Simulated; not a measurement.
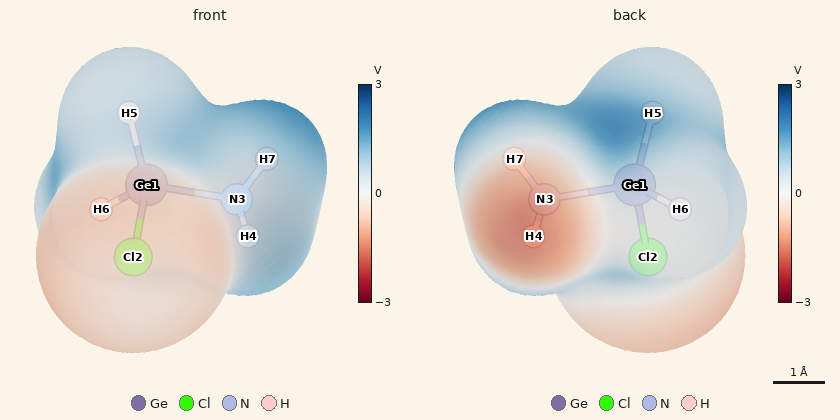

*ClGeH4N. The electrostatic potential painted on the density surface at 0.002 e/bohr³, seen from the front and from behind; the colour scale runs from red (negative) to blue (positive).*

These are results of an electronic-structure code, UKS B3LYP/def2-SVP, not measurements.

Input

```
crystal:
  periodic: [false, false, false]
  atoms:
    - { symbol: Ge, position_ang: [-0.7523, -0.1982, 0.1621] }
    - { symbol: Cl, position_ang: [0.9307, 1.4117, 1.2963] }
    - { symbol: "N", position_ang: [0.7182, -0.5937, -0.741] }
    - { symbol: H, position_ang: [1.3627, 0.3283, -0.0211] }
    - { symbol: H, position_ang: [-1.9859, 0.595, -0.2665] }
    - { symbol: H, position_ang: [-1.0708, -1.136, 1.3032] }
    - { symbol: H, position_ang: [0.7973, -0.4069, -1.7329] }
magnetization:
  spin_polarized: true
basis:
  gaussian: { orbitals: def2-SVP }
hamiltonian:
  xc: b3lyp
relax:
  f_tol: 0.15
  max_steps: 25
  restrain:
    - { distance: [3, 1], at: 2.63, k: 30.0 }
    - { distance: [0, 1], at: 2.22, k: 30.0 }
    - { distance: [3, 2], at: 1.02, k: 30.0 }
output:
  orbitals: {}
```

Run with:

```sh
dft run input.yaml --threads 2 --pin off --max-ram 3072MiB --backend cpu --events-out ev --progress --plain --runs-dir out
```

The fields are those of the run's last geometry, not of the input's.

Describe the electrostatic potential map.

Answer. The most negative region (about −1.5 V, or −35 kcal/mol for a unit charge) lies over N3, the most positive (about +2.0 V, or +46 kcal/mol for a unit charge) over Ge1. N3 is a likely acceptor of a hydrogen bond.

Run time: the B3LYP/def2-SVP relaxation behind this (7 atoms in its input) took 14 s (wall time) on 2 threads of AMD EPYC 9R14 (Zen 4), with a peak memory of 0.26 GiB. The host was shared, and the program was a development build.
